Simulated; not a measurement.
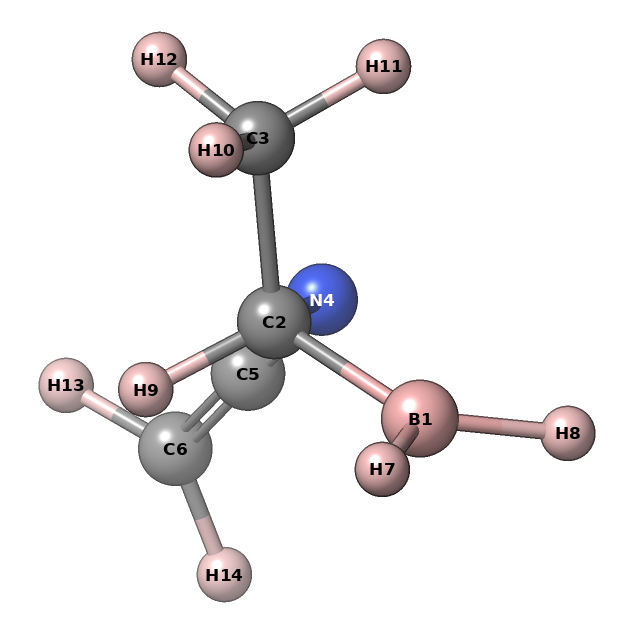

N4 lies behind C2. The molecule seen a little off the C2–N4 bond, C2 in front. Atoms fade into the background with distance from the viewer. Computed geometry: PBE0-D4/def2-TZVP optimisation. No frequency run is at hand to confirm it as a minimum.

What is the torsion angle C3–C2–N4–C5? The sign is positive where the front bond must turn clockwise to cover the back bond.

−132°, anticlinal.

The PBE0-D4/def2-TZVP relaxation behind this (14 atoms in its input) took 64 s of wall time on 4 threads of Arm Neoverse V2. The host was shared with other jobs. The program was a development build.
